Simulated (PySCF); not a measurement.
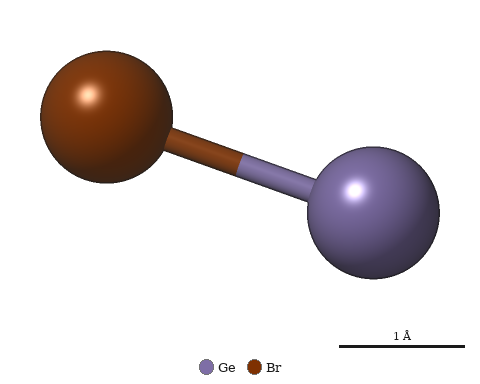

A diatomic species, drawn at its CCSD/STO-3G (UHF) bond length. The species is neutral and a spin doublet. Singly occupied orbitals: π↑. Program: PySCF 2.14.0; non-relativistic.

Give the equilibrium distance and the harmonic wavenumber with BLYP/STO-3G (UKS); CCSD/STO-3G (UHF); HF/STO-3G (UHF); MP2/STO-3G (UHF); PBE/STO-3G (UKS); PBE0/STO-3G (UKS); SCS-MP2/STO-3G (UHF); r2SCAN/STO-3G (UKS).

The species is GeBr.

| level | r_e (Å) | ω_e (cm⁻¹) |
| --- | --- | --- |
| BLYP/STO-3G (UKS) | 2.216 | 328 |
| CCSD/STO-3G (UHF) | 2.274 | 346 |
| HF/STO-3G (UHF) | 2.263 | 357 |
| MP2/STO-3G (UHF) | 2.265 | 352 |
| PBE/STO-3G (UKS) | 2.204 | 338 |
| PBE0/STO-3G (UKS) | 2.202 | 355 |
| SCS-MP2/STO-3G (UHF) | 2.269 | 349 |
| r2SCAN/STO-3G (UKS) | 2.200 | 344 |

The run warned: fragment energies failed. The determinant isn't a pure spin state (⟨S²⟩ up to 0.88).
